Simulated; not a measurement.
## Run report: Re, single-point calculation

- system: Re (Fm-3m, 1 atom in the cell)
- method: DFT, r2SCAN, plane waves, norm-conserving potentials, no spin polarisation

Figures and captions count atoms from 1; the log counts them from 0 in places.

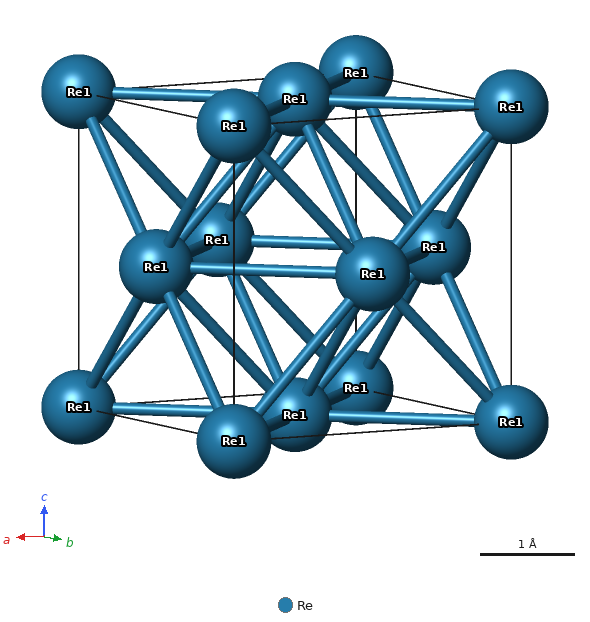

Figure 1. The structure as given in the input (ball-and-stick view of the cell 4 times as large as that of the calculation, set on its symmetry axes, seen at an oblique angle; atoms are numbered from 1 in the order of the input). An atom can appear more than once, as a periodic image. Near neighbours in the periodic cell (some may lie outside the picture): Re has 12 Re at 2.41 Å.

Results in brief

| quantity | value |
| --- | --- |
| outcome | converged |
| space group (tolerance 0.01 Å) | Fm-3m (225) |
| electrons treated | 15 |
| free energy | −2550.0500 eV |
| Fermi energy | 37.853 eV |
| pressure | 350.03 GPa |
| largest force (length of the vector) | under 0.001 eV/Å |
| hardware | 1 thread of Arm Neoverse V1, 24 GiB of memory available, shared host |
| wall time | 13 s |
| peak memory | 0.41 GiB |

Settings chosen away from the usual ones: scf.mixing.algorithm = "anderson", scf.mixing.beta = 0.05, scf.convergence.dr2_threshold = 1e-08, hamiltonian.xc = "r2scan". Warnings of the run: the SCF threshold is looser than advised for the printed stress. Spin–orbit coupling is left out, which matters for Re. The cell is under a pressure of 350 GPa at this level, so it is not at its equilibrium volume.

Input file
```yaml
crystal:
  lattice:
    - [0.0, 1.7059608223, 1.7059608223]
    - [1.7059608223, 0.0, 1.7059608223]
    - [1.7059608223, 1.7059608223, 0.0]
  atoms:
    - { symbol: Re, position: [0.0, 0.0, 0.0] }
kpoints:
  mp_grid: { grid: [17, 17, 17] }
scf:
  occupations: { method: fermi_dirac, width: 0.05 }
  mixing: { algorithm: anderson, beta: 0.05 }
  convergence: { dr2_threshold: 1.0e-08 }
hamiltonian:
  xc: r2scan
  pseudopotentials: { kind: nc }
output:
  forces: true
  stress: true
  eigenvalues: true
```

Run as:
```bash
dft run input.yaml --threads 1 --pin off --max-ram 2048MiB --backend cpu --events-out ev --progress --plain --runs-dir out
```

What the program printed
```
Warning: output.stress: scf.convergence.dr2_threshold = 1e-8 eV is looser than the 1e-10 eV advised for a printed stress (1e-10 eV for each atom of the cell: 1). What an SCF threshold leaves in a stress goes as its square root, and in the free energy as the threshold itself, and one threshold admits the most on a small cell: of the crystals measured, under no hybrid functional and no lock of the moments, on runs that ended without the residual-converged pass, on stresses that held no estimate of that error, the worst erred by over 100 MPa in a component at 1e-7 eV an atom and by under 5 at 1e-10. Set scf.convergence.dr2_threshold to 1e-10 eV or tighter. The threshold is an SCF's pass mark: one that does not reach it within its budget of iterations ends unconverged, or closes short of it on a stop that the run arms, and scf.convergence.dr2_threshold's page says what that costs each kind of run
Engine: dft, aarch64-unknown-linux-gnu
Pseudopotentials: kind: nc
Pseudopotential: Re, nc, valence charge 15, recommended cutoff 1230 eV (normal), Re.nc.paw
Functional definition: r2SCAN
  parameter k0 = 0.174
  parameter k1 = 0.065
  parameter a1 = 4.9479
  exchange = r2scan_x(k0 = k0, k1 = k1, a1 = a1)
  correlation = r2scan_c
Crystal: 1 atoms, lattice volume = 9.930 Å³
Basis set: ecut = 1230 eV, 941 PW (Γ), exchange–correlation on 120×120×120 points (64 copies of the dense FFT grid, shifted against one another)
Bands: 12, of which v1, the nominal top of the filled ones, is band 8 counted from 1 (7 counted from 0)
Symmetry: 48 space group operations
Space group: Fm-3m (ITA 225), of the structure as read, at distance tolerance 2.1e-5 Å
k-points: 165 of 4913
Non-local potential: Re, projectors of the file, l = 0: 2, l = 1: 2, l = 2: 2, l = 3: 1
Initial density: superposition of atomic densities (chi_scale 0.1, normalization cell)
Initial wavefunctions: pseudopotential atomic-orbital guess
Functional: x = r2scan, c = r2scan; τ floored in thin density (d = 2e-4 eV/Å³)
iter 1 solved again at ethr=9.65e-4 eV; its pass at ethr=3.10e-3 eV (dr2=1.45e-1 eV) is discarded
SCF iter   1: F=—  HF=-2549.988454 eV  |F-HF|=—  |Δ(HF+E_count)|=         —  Δρ=4.93e-2  dr2=1.45e-1  dr2_τ=1.36e-1  ethr=9.65e-4  ⟨swp⟩=1.0  Hψ=18378  notcnv=0
preconditioner: auto → none  [metal: Δε(μ)=0.037 eV  Ē_g=17.048 eV  σ=0.050 eV  W_gap=0.18  n_scr=0 (ndim 8)  ℏωp=31.2 eV  f_vac=0.000  D(μ)=0.56/eV (n_scr^D=8)]
SCF iter   2: F=—  HF=-2550.064418 eV  |F-HF|=—  |Δ(HF+E_count)|=   7.60e-2  Δρ=4.58e-2  dr2=1.22e-1  dr2_τ=4.17e-2  ethr=9.65e-4  ⟨swp⟩=2.0  Hψ=2699  notcnv=0  κ⁻¹=1.0e0(r=1)
SCF iter   3: F=—  HF=-2550.050268 eV  |F-HF|=—  |Δ(HF+E_count)|=   1.42e-2  Δρ=2.94e-2  dr2=4.39e-2  dr2_τ=2.41e-2  ethr=8.15e-4  ⟨swp⟩=2.0  Hψ=2694  notcnv=0  κ⁻¹=1.3e-1(r=2)
SCF iter   4: F=—  HF=-2550.048410 eV  |F-HF|=—  |Δ(HF+E_count)|=   1.86e-3  Δρ=1.20e-2  dr2=3.77e-3  dr2_τ=6.40e-3  ethr=2.93e-4  ⟨swp⟩=2.9  Hψ=4024  notcnv=0  κ⁻¹=1.2e-3(r=3)
SCF iter   5: F=—  HF=-2550.049355 eV  |F-HF|=—  |Δ(HF+E_count)|=   9.45e-4  Δρ=1.06e-2  dr2=3.28e-3  dr2_τ=4.92e-3  ethr=2.51e-5  ⟨swp⟩=1.0  Hψ=1980  notcnv=0  κ⁻¹=8.7e-5(r=4)
SCF iter   6: F=—  HF=-2550.049923 eV  |F-HF|=—  |Δ(HF+E_count)|=   5.68e-4  Δρ=1.66e-3  dr2=5.73e-5  dr2_τ=7.93e-5  ethr=2.18e-5  ⟨swp⟩=2.0  Hψ=3273  notcnv=0  κ⁻¹=1.7e-5(r=5)
SCF iter   7: F=—  HF=-2550.049986 eV  |F-HF|=—  |Δ(HF+E_count)|=   6.33e-5  Δρ=7.96e-4  dr2=2.48e-5  dr2_τ=8.59e-6  ethr=3.82e-7  ⟨swp⟩=2.6  Hψ=3138  notcnv=0  κ⁻¹=5.8e-6(r=6)
SCF iter   8: F=—  HF=-2550.049976 eV  |F-HF|=—  |Δ(HF+E_count)|=   1.01e-5  Δρ=7.90e-4  dr2=2.21e-5  dr2_τ=9.32e-6  ethr=1.66e-7  ⟨swp⟩=1.0  Hψ=1980  notcnv=0  κ⁻¹=1.4e-7(r=7)
SCF iter   9: F=—  HF=-2550.049994 eV  |F-HF|=—  |Δ(HF+E_count)|=   1.75e-5  Δρ=1.29e-4  dr2=8.21e-7  dr2_τ=2.47e-6  ethr=1.47e-7  ⟨swp⟩=2.6  Hψ=3009  notcnv=0  κ⁻¹=1.4e-8(r=7)
SCF iter  10: F=—  HF=-2550.049995 eV  |F-HF|=—  |Δ(HF+E_count)|=   1.37e-6  Δρ=4.69e-5  dr2=3.67e-8  dr2_τ=2.47e-7  ethr=5.48e-9  ⟨swp⟩=2.0  Hψ=2643  notcnv=0  κ⁻¹=1.9e-8(r=7)
SCF iter  11: F=—  HF=-2550.049995 eV  |F-HF|=—  |Δ(HF+E_count)|=   4.86e-8  Δρ=3.98e-5  dr2=1.83e-8  dr2_τ=2.64e-7  ethr=6.67e-11  ⟨swp⟩=6.2  Hψ=9657  notcnv=0  κ⁻¹=1.3e-8(r=7)
SCF iter  12: F=-2550.049995 eV  HF=-2550.049995 eV  |F-HF|=5.97e-10  |Δ(HF+E_count)|=   6.47e-8  Δρ=8.57e-6  dr2=1.43e-9  dr2_τ=9.95e-9  ethr=6.67e-11  ⟨swp⟩=6.5  Hψ=10109  notcnv=0
SCF 1 converged in 12 iterations: F = -2550.049995 eV  dr2 = 1.43e-9
```

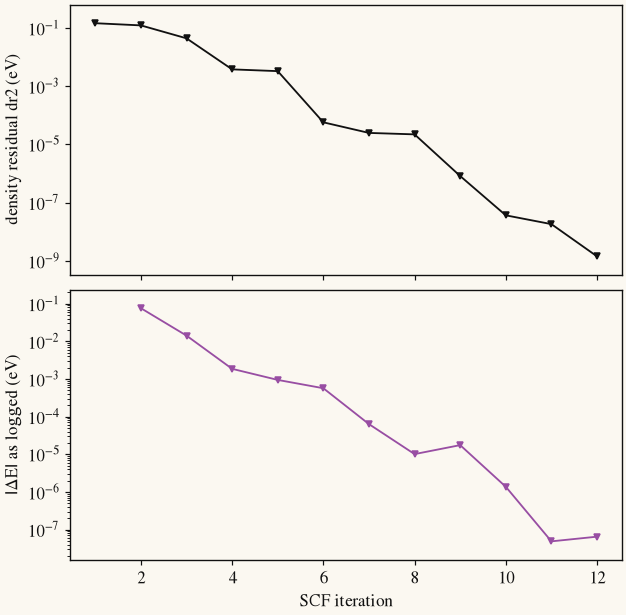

Figure 2. Convergence of the self-consistent field: density residual dr2 and size of the energy change against the SCF iteration. The residual falls at every step.

```
SCF converged after 12 iterations
Stability not checked: this state was not tested for a lower state beside it, because the mixer in use, unlike msr1, does not test its closes by its own steps (another_mixer; see scf.mixing.algorithm and scf.lower_state_search)
Free energy (F): -2550.049995 eV
Harris-Foulkes:  -2550.049995 eV  (|F-HF|=5.97e-10)
Internal energy: -2550.045510 eV  (E = F + TS)
E sigma→0 (E₀):  -2550.047753 eV
Entropy (-TS):   -0.004485 eV (-4.485 meV/atom)
Fermi energy:    37.852940 eV
--- Per-component energies (eV) ---
  E_band       = 103.362270
  E_kinetic    = 706.929471
  E_local      = -841.908349  (includes V_loc(G=0)·N_el)
  E_nonlocal   = 281.097294
  E_hartree    = 170.592660
  E_xc         = -689.891326
  E_vxc        = -405.665032  (∫ρ·V_xc dr)
  E_vtau       = 21.723946  (kinetic-family band-sum trace: ∫τ·v_τ [+ j·A + Jᵃ·Aᵃ] dr)
  E_ewald      = -2176.865260
  E_smearing   = -0.004485  (= −TS)
  E_closure    = -0.000000  (closes the sum)
  Σ components = -2550.049995   (vs F -2550.049995, Δ=0.00e0)
--- Forces (eV/Å), atoms counted from 1 ---
  atom   1  Re     0.00000000    -0.00000000     0.00000000
  max |Σ_I F_I| component: 7.19e-33 eV/Å
--- Stress (GPa, compression-positive) ---
      350.027813      -0.000000       0.000000
       -0.000000     350.027813      -0.000000
        0.000000      -0.000000     350.027813
  P = ⅓ Tr σ = 350.0278 GPa (3500.278 kbar)
--- Band table (eV; the first three rows and the last of 165) ---
  k-point 0: bands = ["-44.7257", "-3.9609", "-3.9609", "-3.9609", "24.8316", "34.1403", "34.1403", "34.1403", "39.9773", "39.9774", "50.5311", "58.7665"]
  k-point 1: bands = ["-44.7037", "-4.1349", "-3.9805", "-3.9805", "25.1206", "33.9376", "34.2714", "34.2714", "39.8263", "39.8263", "51.0636", "57.8468"]
  k-point 2: bands = ["-44.6404", "-4.6196", "-4.0362", "-4.0362", "25.9053", "33.4805", "34.6060", "34.6060", "39.4970", "39.4970", "52.4210", "56.2825"]
  k-point 164: bands = ["-43.8235", "-6.9927", "-6.7236", "-5.6051", "29.3492", "32.2370", "33.3231", "37.9754", "45.8135", "53.1368", "54.8053", "55.8121"]
```
